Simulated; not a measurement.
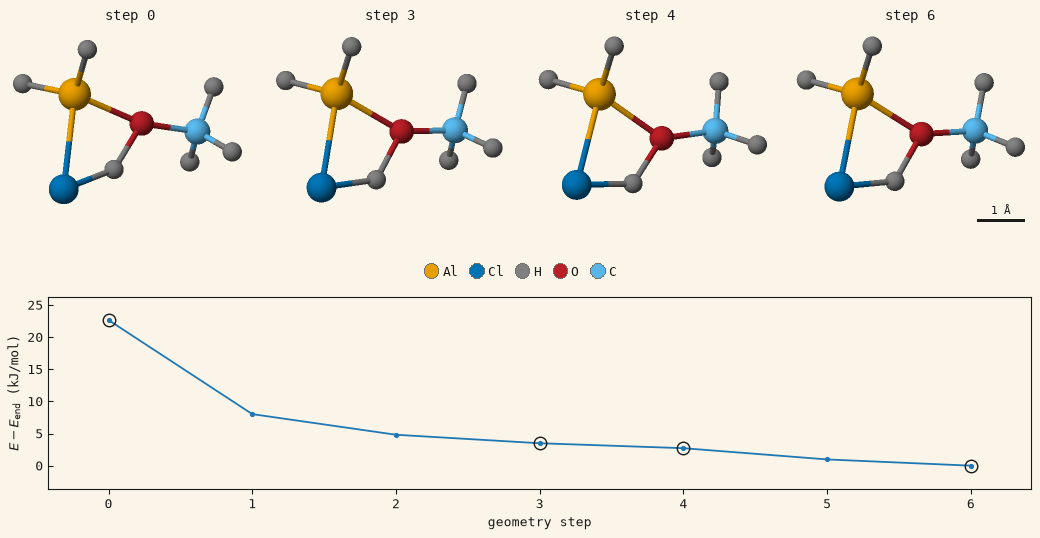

Frames of a constrained relaxation of CH$_{6}$AlClO, marked on the history of the run. The picture is a ball-and-stick view, seen at a tilt.

The reaction that was planned forms Al1–O6, Cl2–H5 and breaks Al1–Cl2, H5–O6 (atoms numbered from 1 in input order).

Method: RKS PBE0-D4/def2-SVP.

Input
```yaml
crystal:
  periodic: [false, false, false]
  atoms:
    - {symbol: Al, position_ang: [-1.544900, -0.150900, -0.110900]}
    - {symbol: Cl, position_ang: [-1.024300, -2.283600, 0.285100]}
    - {symbol: H, position_ang: [-2.078900, -0.049000, -1.556100]}
    - {symbol: H, position_ang: [-2.319400, 0.394900, 1.107600]}
    - {symbol: H, position_ang: [-0.067700, -1.204200, 0.183200]}
    - {symbol: O, position_ang: [0.170500, 0.120700, -0.004700]}
    - {symbol: C, position_ang: [1.463300, 0.680800, 0.019000]}
    - {symbol: H, position_ang: [2.032600, 0.340900, -0.848900]}
    - {symbol: H, position_ang: [1.981400, 0.381600, 0.933300]}
    - {symbol: H, position_ang: [1.387300, 1.768800, -0.007800]}
basis:
  gaussian: {orbitals: def2-SVP}
hamiltonian: {xc: pbe0, dispersion: d4}
relax: {f_tol: 0.04, max_steps: 150, escape_saddle: false, constraints: [{distance: [0, 5]}, {distance: [1, 4]}, {distance: [0, 1]}, {distance: [4, 5]}]}
```

Run as
```bash
dft run in.yaml --threads 4 --pin off --events-out ev --progress --plain --max-ram 9574MiB
```

Q: Describe the path.

A: Over 6 geometry steps the energy falls by 22.7 kJ/mol. Largest force component left free by the constraints: 1.1 eV/Å at the start, 0.018 eV/Å at the end. H5 moves most after the best rigid fit: 0.27 Å. Largest moves by element: H 0.27 Å, O 0.25 Å, Cl 0.11 Å, Al 0.07 Å, C 0.06 Å. Some distances before and after: Al1–H3 1.544 → 1.590 Å, C7–H10 1.091 → 1.101 Å, O6–C7 1.409 → 1.400 Å. Bond angles that change, for instance: Al1–O6–C7 165.4° → 145.5°, Al1–Cl2–H5 55.1° → 64.1°, Cl2–Al1–O6 84.7° → 80.0°. From step 0 to 3: H5 moves most (0.23 Å), energy −19.2 kJ/mol. From step 3 to 4: H10 moves most (0.20 Å), energy −0.77 kJ/mol. From step 4 to 6: H10 moves most (0.12 Å), energy −2.72 kJ/mol.

```
step  E − E(0), kJ/mol  largest force component, eV/Å
   0              0.00                         1.1022
   1            -14.63                         0.5109
   2            -17.84                         0.2153
   3            -19.17                         0.6433
   4            -19.93                         0.4511
   5            -21.68                         0.3444
   6            -22.65                         0.0176
```

Time and hardware: the PBE0-D4/def2-SVP run behind this (10 atoms in its input) took 6.5 s (wall time) on 4 threads of Intel Xeon 6975P-C. The host was shared, so the time is rough. The program was a development build.
